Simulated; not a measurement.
## Ag(100): dipole of the cell against applied field, fitted and tested on a withheld row

System: Ag(100), 5 Ag in the cell. Cell as run: a = 2.892, b = 2.892, c = 26.180 Å, angles 90.0, 90.0, 90.0°, 5 atoms. From the study “How Ag(100) screens a field”.

Method: plane-wave DFT, r2SCAN, built-in PAW; screening of a field by a metal slab. The program's warnings: vacuum below Fermi and xc potential rough in thin density. The atoms are held at bulk positions with the tabulated experimental lattice constant.

The table, with one value held back:

```tsv
applied field (V/Å)	dipole of the cell (e·Å)
-0.2	-0.1049
-0.1	-0.0524
-0.05	-0.0262
0	0.0000
0.05	?
0.1	0.0524
0.2	0.1049
0.4	0.2100
```

Q: Fit the rows given and predict the dipole of the cell at applied field = 0.05 V/Å.

**Law.** In a weak field the induced dipole is proportional to the field, so the points should lie on a straight line whose intercept is the permanent dipole. In symbols, p = c0 + c1 F, with dipole of the cell in e·Å.

**Fit.** Least squares on 7 rows: the means are 0.05 for F and 0.0262571 for the value; the sums about the means are Sxx = 0.245 and Sxy = 0.12856. So c1 = Sxy/Sxx = 0.524735 and c0 = 0.0262571 − c1 × 0.05 = 2.0408e-5.

```tsv
applied field (V/Å)	computed	fit	computed − fit
-0.2	-0.1049	-0.10493	0.00003
-0.1	-0.0524	-0.05245	0.00005
-0.05	-0.0262	-0.02622	0.00002
0	0.0000	0.00002	-0.00002
0.1	0.0524	0.05249	-0.00009
0.2	0.1049	0.10497	-0.00007
0.4	0.2100	0.20991	0.00009
```

The slope, 0.525 e Å²/V, is the response of the cell; times 14.40 eV Å it is a polarisability volume α of 7.56 Å³. Over the cell's area of 8.364 Å², 4πα/A = 11.4 Å, which in a slab model is d (1 − 1/ε).

**Prediction.** At applied field = 0.05 V/Å the law predicts 0.02626 e·Å. The computed value is 0.0262 e·Å, within one unit of its last digit of the prediction. The row lies between fitted rows, so this is an interpolation. The miss is of the size of the rounding of the printed values.

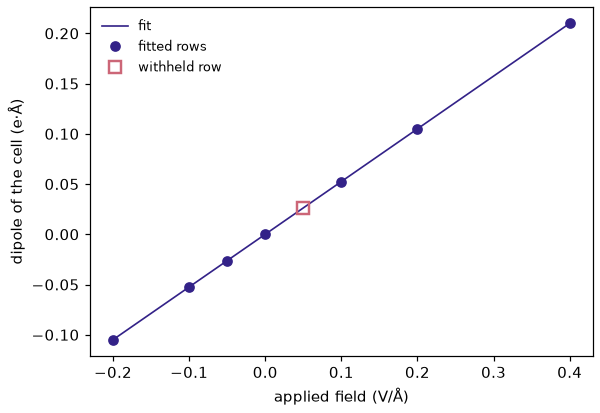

The rows, the fitted law and the withheld row.

Wall times in the study that this comes from, which may hold more runs than are used here (SCF, r2SCAN, Ag, 5 atoms, k-mesh 18×18×1, cutoff 500 eV): 8 runs, 1.8 to 2.3 min each, on 4 threads of Arm Neoverse N1, shared host.

[Logs are printed without paths, hosts, clocks, repeated set-up lines and the standing remarks that a program may print on its own settings, such as how far it seeks lower states.]

[Hosts, paths, dates, database ids (printed as entryN), source tags and the programs' standing remarks are cut or masked in the printed files.]

[Maps of the electrostatic potential energy from the program leave out the sawtooth potential of an applied field or a dipole correction, so their vacuum need not be flat; planar profiles and work functions include it.]
